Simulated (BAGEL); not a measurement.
# singlet SiNH3Cl+: levels of theory compared

Wanted: a comparison of 5 runs (HF/6-31G*, B3LYP/6-31G*, B3LYP/6-311+G**, PBE0/6-311+G**, RI-MP2/6-311+G**) of singlet SiNH3Cl+. 

Program for the calculation: BAGEL 1.2.2.

2 further runs of the same task are left out: 1 that didn't finish, 1 set aside as unsound or not needed.

### Step 1. The system as given

The species is SiNH3Cl+ (6 atoms), meant as a singlet with charge +1. As SMILES of the parent species, `[NH][SiH2]Cl`. The coordinates come from a PBE0-D4/def2-TZVP relaxation. This is one conformer, not always the lowest. That shape belongs to the parent species and isn't relaxed for this state.

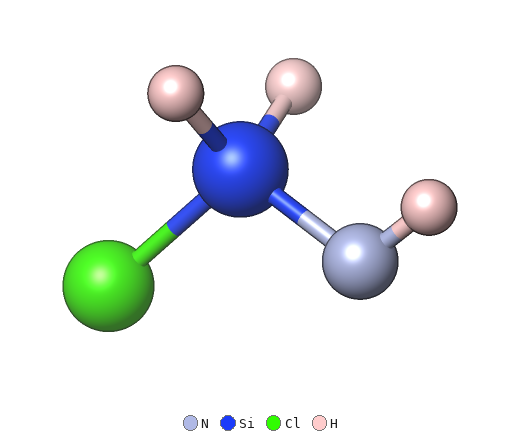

The structure, seen from a chosen angle (nitrogen light blue, silicon blue, chlorine green, hydrogen pink).

### Step 2. The energy at HF/6-31G(d) (density fitting with qzvpp-jkfit, spherical functions) (run 1)

Input file job.json:

```json
{ "bagel": [

{
  "title": "molecule",
  "basis": "6-31gs.json",
  "df_basis": "qzvpp-jkfit",
  "angstrom": "true",
  "geometry": [
    { "atom": "N", "xyz": [      -1.120700,      -0.619300,      -0.515800 ] },
    { "atom": "Si", "xyz": [       0.327700,       0.083100,       0.143100 ] },
    { "atom": "Cl", "xyz": [       1.532200,      -1.405400,       0.854900 ] },
    { "atom": "H", "xyz": [      -1.761400,       0.086800,      -0.887700 ] },
    { "atom": "H", "xyz": [       1.072900,       0.808700,      -0.916500 ] },
    { "atom": "H", "xyz": [      -0.008600,       0.982100,       1.275900 ] }
  ]
},

{
  "title": "hf",
  "charge": 1
},

{
  "title": "print",
  "file": "orbitals.molden",
  "orbitals": "true"
}

]}
```

The basis set 6-31G* is read from a file made from the Basis Set Exchange's data (not shown).

Launch:

```console
BAGEL_NUM_THREADS=1 BAGEL job.json > job.out
```

Standard output:

```text
* using 1 threads per process

  ===============================================================
  ===============================================================

  *** Geometry ***

  { "atom" : "N", "xyz" : [     -2.117816,     -1.170307,     -0.974721 ] },
  { "atom" : "Si", "xyz" : [      0.619263,      0.157036,      0.270420 ] },
  { "atom" : "Cl", "xyz" : [      2.895438,     -2.655821,      1.615527 ] },
  { "atom" : "H", "xyz" : [     -3.328564,      0.164028,     -1.677510 ] },
  { "atom" : "H", "xyz" : [      2.027487,      1.528222,     -1.731934 ] },
  { "atom" : "H", "xyz" : [     -0.016252,      1.855900,      2.411102 ] },

  Number of auxiliary basis functions:      387

  Since a DF basis is specified, we compute 2- and 3-index integrals:
    o Being stored without compression. Storage requirement is 0.010 GB

  Number of basis functions:       56
  Number of electrons      :       41

    * METHOD: MOLECULE                             0.13

  *** RHF ***

  === Nuclear Repulsion ===
   140.5203180111

      * DIIS with orbital gradients will be used.

  === RHF iteration (6-31gs.json) ===
      0       -803.85252537          0.03066131           0.02
      1       -803.98341758          0.02575619           0.02
      2       -804.16136206          0.00439015           0.02
      3       -804.17853662          0.00187313           0.02
      4       -804.18219659          0.00079233           0.02
      5       -804.18304679          0.00016241           0.02
      6       -804.18307860          0.00006821           0.02
      7       -804.18308260          0.00003542           0.02
      8       -804.18308330          0.00000794           0.02
      9       -804.18308338          0.00000068           0.02
     10       -804.18308338          0.00000017           0.02
     11       -804.18308338          0.00000005           0.02
     12       -804.18308338          0.00000002           0.02
     13       -804.18308338          0.00000001           0.02
    * SCF iteration converged.

    * Permanent dipole moment:
           (    2.421184,    -1.745339,     1.332263) a.u.

    * METHOD: HF                                   0.43

    * METHOD: PRINT                                0.01

  ===============================================================
```

Wall time 0.68 s (1 thread of Arm Neoverse V1, shared host).

### Step 3. A single-point energy at B3LYP/6-31G(d) (density fitting with qzvpp-jkfit, spherical functions) (run 2)

Input file input.json:

```json
{ "bagel": [

{
  "title": "molecule",
  "basis": "6-31gs.json",
  "df_basis": "qzvpp-jkfit",
  "angstrom": true,
  "geometry": [
    { "atom": "N", "xyz": [      -1.120700,      -0.619300,      -0.515800 ] },
    { "atom": "Si", "xyz": [       0.327700,       0.083100,       0.143100 ] },
    { "atom": "Cl", "xyz": [       1.532200,      -1.405400,       0.854900 ] },
    { "atom": "H", "xyz": [      -1.761400,       0.086800,      -0.887700 ] },
    { "atom": "H", "xyz": [       1.072900,       0.808700,      -0.916500 ] },
    { "atom": "H", "xyz": [      -0.008600,       0.982100,       1.275900 ] }
  ]
},

{ "title": "ks", "xc_func": "b3lyp", "charge": 1 },

{ "title": "print", "file": "orbitals.molden", "orbitals": true }

]}
```

The basis set 6-31G* is read from a file made from the Basis Set Exchange's data (not shown).

Launch:

```console
BAGEL_NUM_THREADS=1 BAGEL input.json > input.out
```

Standard output:

```text
* using 1 threads per process

  ===============================================================
  ===============================================================

  *** Geometry ***

  { "atom" : "N", "xyz" : [     -2.117816,     -1.170307,     -0.974721 ] },
  { "atom" : "Si", "xyz" : [      0.619263,      0.157036,      0.270420 ] },
  { "atom" : "Cl", "xyz" : [      2.895438,     -2.655821,      1.615527 ] },
  { "atom" : "H", "xyz" : [     -3.328564,      0.164028,     -1.677510 ] },
  { "atom" : "H", "xyz" : [      2.027487,      1.528222,     -1.731934 ] },
  { "atom" : "H", "xyz" : [     -0.016252,      1.855900,      2.411102 ] },

  Number of auxiliary basis functions:      387

  Since a DF basis is specified, we compute 2- and 3-index integrals:
    o Being stored without compression. Storage requirement is 0.010 GB

  Number of basis functions:       56
  Number of electrons      :       41

    * METHOD: MOLECULE                             0.13

  *** Kohn-Sham DFT ***

    * Removing 9421 points whose weight is below 1.00e-10
    * Grid points: 80015

  === Nuclear Repulsion ===
   140.5203180111

       - DIIS with orbital gradients will be used.

  === KS iteration (b3lyp / 6-31gs.json) ===
      0       -771.01216515          0.15704246           0.17
      1       -770.71419210          0.20244102           0.16
      2       -753.71715840          0.12599296           0.16
      3       -784.73391364          0.13559612           0.16
      4       -793.72723539          0.10820280           0.16
      5       -797.95576430          0.10499803           0.16
      6       -799.45882926          0.09584036           0.17
      7       -793.71656934          0.13311178           0.17
      8       -754.78692600          0.12966365           0.16
      9       -799.08648516          0.09808003           0.17
     10       -797.45918909          0.10622574           0.16
     11       -797.08376239          0.10900770           0.17
     12       -798.53569029          0.10033656           0.16
     13       -794.79821858          0.12551770           0.17
     14       -755.66101349          0.14312862           0.17
     15       -801.28460348          0.08626230           0.17
     16       -800.50101499          0.09006344           0.16
     17       -800.45994106          0.09098533           0.17
     18       -799.91259733          0.09449626           0.17
     19       -798.93135473          0.10007590           0.16
     20       -759.29473579          0.22060921           0.16
     21       -804.79511034          0.05018803           0.16
     22       -804.86698813          0.05302589           0.16
     23       -805.59052427          0.02594598           0.16
     24       -805.77364721          0.01002623           0.16
     25       -805.44750366          0.03140788           0.16
     26       -805.81245573          0.00144787           0.16
     27       -805.81261738          0.00145856           0.16
     28       -805.81315377          0.00104818           0.16
     29       -805.81315435          0.00097722           0.16
     30       -805.81318218          0.00090099           0.16
     31       -805.81346855          0.00002918           0.16
     32       -805.81346860          0.00002598           0.16
     33       -805.81346879          0.00000353           0.16
     34       -805.81346880          0.00000120           0.16
     35       -805.81346880          0.00000009           0.16
     36       -805.81346880          0.00000002           0.16
     37       -805.81346880          0.00000001           0.16
     38       -805.81346880          0.00000000           0.16
    * SCF iteration converged.

    * Permanent dipole moment:
           (    1.266789,    -1.794069,     0.766722) a.u.

    * METHOD: KS                                   6.61

    * METHOD: PRINT                                0.01

  ===============================================================
```

It took 6.9 s on 1 thread of Arm Neoverse V1, shared host; peak memory 0.25 GiB.

Run 3 isn't shown in full; the table further down has it.

### Step 4. The energy at PBE0/6-311+G(d,p) (density fitting with qzvpp-jkfit) (run 4)

job.json, as its differences from that of step 2:

```diff
@@ -4,5 +4,5 @@
   "title": "molecule",
-  "basis": "6-31gs.json",
+  "basis": "6-311+gss.json",
   "df_basis": "qzvpp-jkfit",
-  "angstrom": "true",
+  "angstrom": true,
   "geometry": [
@@ -18,3 +18,4 @@
 {
-  "title": "hf",
+  "title": "ks",
+  "xc_func": "pbe0",
   "charge": 1
@@ -25,3 +26,3 @@
   "file": "orbitals.molden",
-  "orbitals": "true"
+  "orbitals": true
 }
```

The basis set 6-311+G** is read from a file made from the Basis Set Exchange's data (not shown).

Launch:

```console
BAGEL_NUM_THREADS=1 BAGEL job.json > job.out
```

Standard output:

```text
* using 1 threads per process

  ===============================================================
  ===============================================================

  *** Geometry ***

  { "atom" : "N", "xyz" : [     -2.117816,     -1.170307,     -0.974721 ] },
  { "atom" : "Si", "xyz" : [      0.619263,      0.157036,      0.270420 ] },
  { "atom" : "Cl", "xyz" : [      2.895438,     -2.655821,      1.615527 ] },
  { "atom" : "H", "xyz" : [     -3.328564,      0.164028,     -1.677510 ] },
  { "atom" : "H", "xyz" : [      2.027487,      1.528222,     -1.731934 ] },
  { "atom" : "H", "xyz" : [     -0.016252,      1.855900,      2.411102 ] },

  Number of auxiliary basis functions:      387

  Since a DF basis is specified, we compute 2- and 3-index integrals:
    o Being stored without compression. Storage requirement is 0.031 GB

  Number of basis functions:      100
  Number of electrons      :       41

    * METHOD: MOLECULE                             0.15

  *** Kohn-Sham DFT ***

    * Removing 9421 points whose weight is below 1.00e-10
    * Grid points: 80015

  === Nuclear Repulsion ===
   140.5203180111

       - DIIS with orbital gradients will be used.

  === KS iteration (pbe0 / 6-311+gss.json) ===
      0       -703.66737580          0.30099401           0.27
      1       -644.43102786          0.28197525           0.27
      2       -752.06654160          0.23173886           0.27
      3       -795.21173325          0.09307013           0.27
      4       -792.26515038          0.15603871           0.28
      5       -803.38840503          0.06754728           0.28
      6       -804.15561535          0.04204150           0.28
      7       -805.14733917          0.02601052           0.27
      8       -805.47500994          0.00740642           0.28
      9       -805.49969677          0.00415964           0.27
     10       -805.50879571          0.00113808           0.27
     11       -805.50884045          0.00125608           0.27
     12       -805.50926583          0.00068675           0.27
     13       -805.50943467          0.00025977           0.27
     14       -805.50946253          0.00002803           0.27
     15       -805.50946287          0.00000651           0.27
     16       -805.50946288          0.00000470           0.27
     17       -805.50946289          0.00000070           0.27
     18       -805.50946289          0.00000013           0.27
     19       -805.50946289          0.00000011           0.26
     20       -805.50946289          0.00000002           0.27
     21       -805.50946289          0.00000001           0.27
     22       -805.50946289          0.00000000           0.27
    * SCF iteration converged.

    * Permanent dipole moment:
           (    1.264217,    -1.833035,     0.768534) a.u.

    * METHOD: KS                                   6.65

    * METHOD: PRINT                                0.03

  ===============================================================
```

Wall time 7.2 s (1 thread of Arm Neoverse V1, shared host); peak memory 0.38 GiB.

### Step 5. A single-point energy at RI-MP2/6-311+G(d,p) (density fitting with qzvpp-jkfit) (run 5)

Input file input.json:

```json
{ "bagel" : [

{
  "title" : "molecule",
  "basis" : "6-311+gss.json",
  "df_basis" : "qzvpp-jkfit",
  "angstrom" : "true",
  "geometry" : [
    { "atom" : "N", "xyz" : [      -1.120700,      -0.619300,      -0.515800 ] },
    { "atom" : "Si", "xyz" : [       0.327700,       0.083100,       0.143100 ] },
    { "atom" : "Cl", "xyz" : [       1.532200,      -1.405400,       0.854900 ] },
    { "atom" : "H", "xyz" : [      -1.761400,       0.086800,      -0.887700 ] },
    { "atom" : "H", "xyz" : [       1.072900,       0.808700,      -0.916500 ] },
    { "atom" : "H", "xyz" : [      -0.008600,       0.982100,       1.275900 ] }
  ]
},

{ "title" : "hf", "charge" : 1 },

{ "title" : "mp2", "charge" : 1, "ncore" : 11 }

]}
```

The basis set 6-311+G** is read from a file made from the Basis Set Exchange's data (not shown).

Launch:

```console
BAGEL_NUM_THREADS=1 BAGEL input.json > input.out
```

Standard output:

```text
* using 1 threads per process

  ===============================================================
  ===============================================================

  *** Geometry ***

  { "atom" : "N", "xyz" : [     -2.117816,     -1.170307,     -0.974721 ] },
  { "atom" : "Si", "xyz" : [      0.619263,      0.157036,      0.270420 ] },
  { "atom" : "Cl", "xyz" : [      2.895438,     -2.655821,      1.615527 ] },
  { "atom" : "H", "xyz" : [     -3.328564,      0.164028,     -1.677510 ] },
  { "atom" : "H", "xyz" : [      2.027487,      1.528222,     -1.731934 ] },
  { "atom" : "H", "xyz" : [     -0.016252,      1.855900,      2.411102 ] },

  Number of auxiliary basis functions:      387

  Since a DF basis is specified, we compute 2- and 3-index integrals:
    o Being stored without compression. Storage requirement is 0.031 GB

  Number of basis functions:      100
  Number of electrons      :       41

    * METHOD: MOLECULE                             0.16

  *** RHF ***

  === Nuclear Repulsion ===
   140.5203180111

      * DIIS with orbital gradients will be used.

  === RHF iteration (6-311+gss.json) ===
      0       -803.67293874          0.03611211           0.05
      1       -803.65622107          0.03950382           0.05
      2       -804.21448464          0.00618671           0.05
      3       -804.24609513          0.00242993           0.05
      4       -804.25355151          0.00088927           0.05
      5       -804.25523054          0.00029696           0.05
      6       -804.25534741          0.00007658           0.05
      7       -804.25536025          0.00002846           0.05
      8       -804.25536169          0.00001092           0.05
      9       -804.25536184          0.00000182           0.05
     10       -804.25536185          0.00000043           0.05
     11       -804.25536185          0.00000015           0.05
     12       -804.25536185          0.00000006           0.05
     13       -804.25536185          0.00000002           0.05
     14       -804.25536185          0.00000001           0.05
    * SCF iteration converged.

    * Permanent dipole moment:
           (    2.351211,    -1.699600,     1.294133) a.u.

    * METHOD: HF                                   0.87

  *** RHF ***

  === Nuclear Repulsion ===
   140.5203180111

      * DIIS with orbital gradients will be used.

  === RHF iteration (6-311+gss.json) ===
      0       -804.25536185          0.00000000           0.05
    * SCF iteration converged.

    * Permanent dipole moment:
           (    2.351211,    -1.699600,     1.294133) a.u.

  === DF-MP2 calculation ===

    * freezing 11 orbitals
    * 3-index integral transformation done
    * assembly done

      MP2 correlation energy:   -0.3623751248      0.02

      MP2 total energy:       -804.6177369724

    * METHOD: MP2                                  0.13

  ===============================================================
```

Run time: 1.3 s. Hardware: 1 thread of Arm Neoverse V1, shared host; peak memory 0.11 GiB.

### Step 6. Overview of the runs

| run | level | frozen core orbitals | energy (Eh) | HOMO energy (eV) | LUMO energy (eV) | HOMO–LUMO gap (eV) | wall time |
| --- | --- | --- | --- | --- | --- | --- | --- |
| 1 | HF/6-31G* (density fitting with qzvpp-jkfit, spherical functions) | – | -804.183083 | -17.42 | -9.34 | 8.08 | 0.68 s |
| 2 | B3LYP/6-31G* (density fitting with qzvpp-jkfit, spherical functions) | – | -805.813469 | -14.70 | -13.36 | 1.34 | 6.9 s |
| 3 | B3LYP/6-311+G** (density fitting with qzvpp-jkfit) | – | -805.894031 | -14.77 | -13.41 | 1.36 | 6.9 s |
| 4 | PBE0/6-311+G** (density fitting with qzvpp-jkfit) | – | -805.509463 | -14.95 | -13.27 | 1.68 | 7.2 s |
| 5 | RI-MP2/6-311+G** (density fitting with qzvpp-jkfit) | 11 | -804.617737 | – | – | – | 1.3 s |

### Step 7. Summary of results

| quantity | value |
| --- | --- |
| run 5: total energy | -804.61774 Eh |
| run 5: correlation energy (11 core orbitals frozen) | -362.4 mEh |

In words: Over runs 1, 2, 3, 4 the HOMO–LUMO gap runs from 1.34 eV (B3LYP/6-31G*) to 8.08 eV (HF/6-31G*). Exact exchange widens orbital gaps. Totals of different functionals can't be ranked against each other. All runs together took 23 s, the longest 7.2 s.
